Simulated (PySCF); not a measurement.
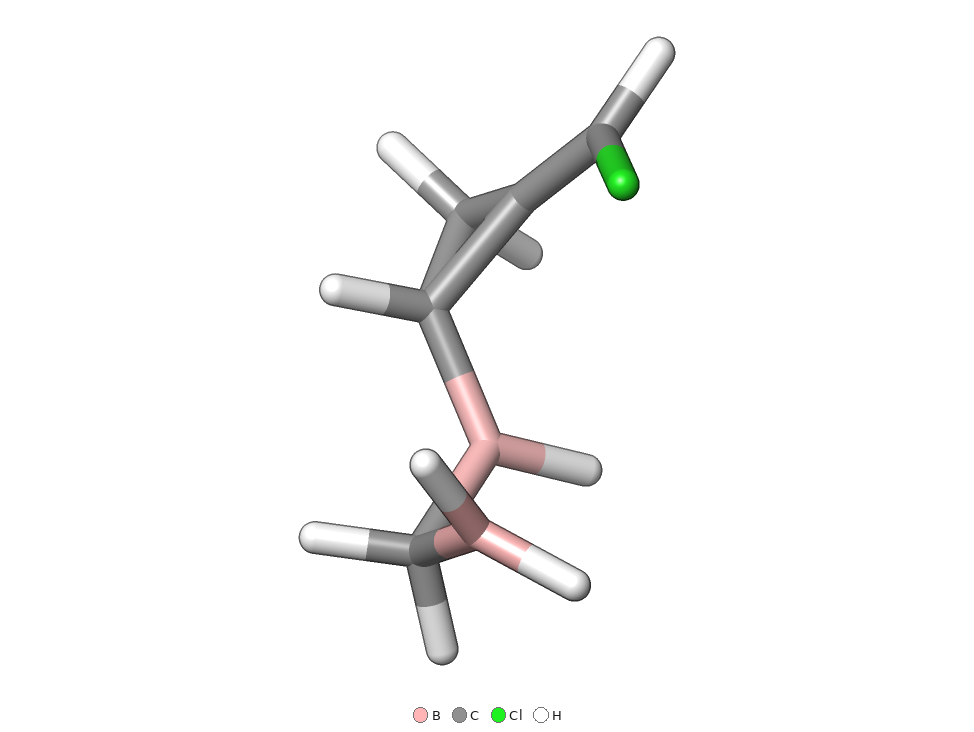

The computed structure is the end point of a GFN2-xTB optimisation. No frequency run is at hand to confirm it as a minimum. Properties computed with B3LYP/def2-SVPD, gas phase (PySCF 2.14.0). Excitations: vertical, linear response.

> Estimate the lowest vertical singlet excitation.

4.20 eV.

> Give the dipole moment at this level.

2.49 D.

> Estimate the HOMO–LUMO gap.

5.02 eV.

> Estimate the HOMO energy (Kohn–Sham orbital).

−7.11 eV.

The geometry is semi-empirical. Around B such bond lengths and angles can be off by a tenth of an ångström or more and by several degrees, and values that hang on the shape move with them.

Cost: the TDDFT B3LYP/def2-SVPD run behind this (17 atoms in its input) took 2.1 min (wall time) on one thread of Intel Xeon at 2.5 GHz, with a peak memory of 0.95 GiB. The host was shared with other jobs.
